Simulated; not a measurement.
# The band structure of Zr₂CO₂

A single layer of Zr₂CO₂ with a hexagonal cell, 4.6 Å from its lowest to its highest nuclei; a = 3.265 Å in the plane. These bands were calculated with the PBEsol functional (a plane-wave cutoff of 420 eV and 6 × 6 × 1 k-points). Dots are the computed points. Zero is the top of the valence band.

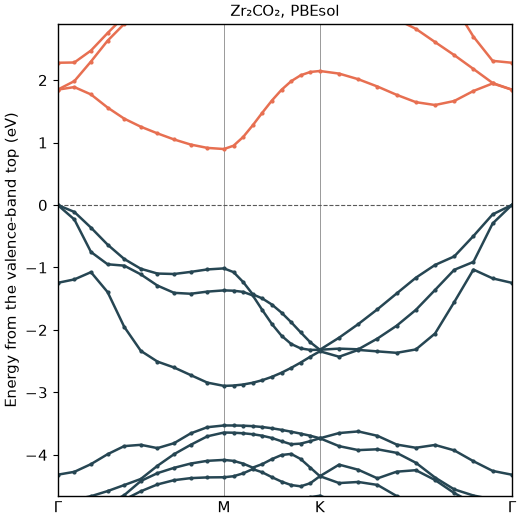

On the lines shown, the highest filled state is at Γ, the lowest empty one at M. The gap between them is 0.90 eV and indirect; the smallest vertical gap is 1.85 eV, at Γ. The uppermost set of filled bands, three in number, spans 2.9 eV on these lines. PBEsol as a rule gives too small a gap, so the measured one is probably larger.

Run time: 1.7 s on 8 threads of Arm Neoverse V1, shared host (SCF and bands, PBEsol, Zr2CO2, 5 atoms, k-mesh 6×6×1, cutoff 420 eV).
